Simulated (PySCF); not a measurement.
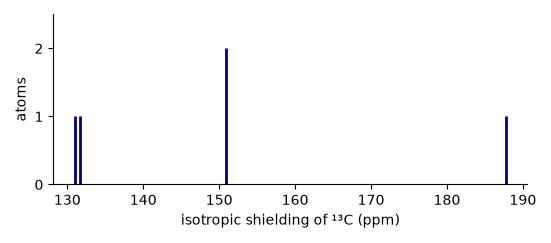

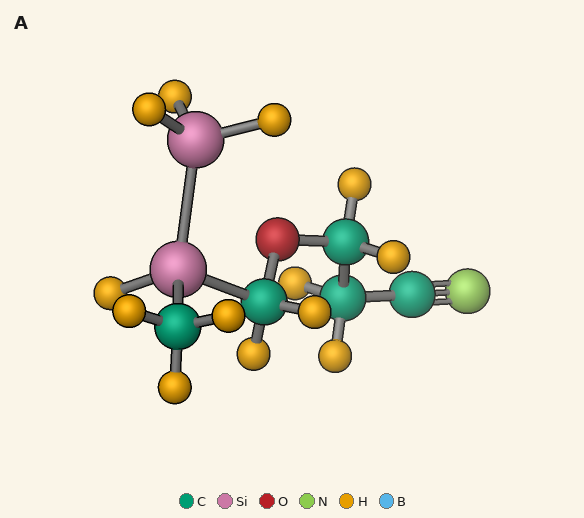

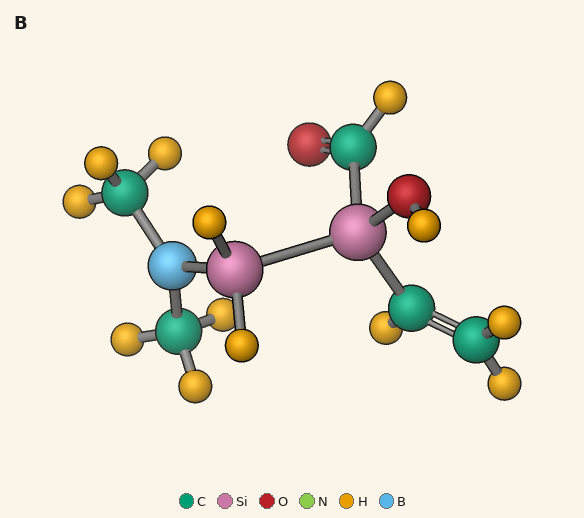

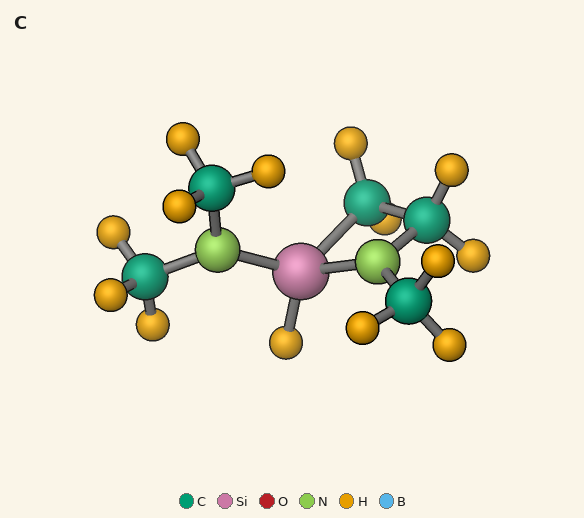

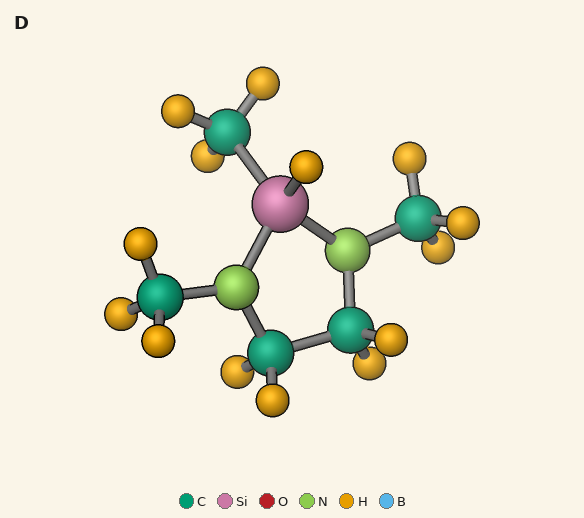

The sticks are computed shieldings of one of the molecules, for one fixed geometry (GFN2-xTB) with near-equal lines merged to their mean. Low shielding means a high chemical shift. Method: GIAO PBE0/pcSseg-1 NMR shielding, non-relativistic, gas phase (PySCF 2.14.0).

Question: Which molecule gives this pattern?

Answer: D, `CN1CCN(C)[SiH]1C`. Its 5 C atoms give lines at 131.0, 131.6, 150.9 (2 atoms), 187.7 ppm.

The geometry is semi-empirical. Around B, Si such bond lengths and angles can be off by a tenth of an ångström or more and by several degrees, and values that hang on the shape move with them.

Run times: 4 timed runs behind this (PBE0/pcSseg-1 NMR shielding; inputs of 22 to 23 atoms) took 75 s to 2.4 min of wall time each, on one thread of Arm Neoverse N1. The hosts were shared with other jobs.
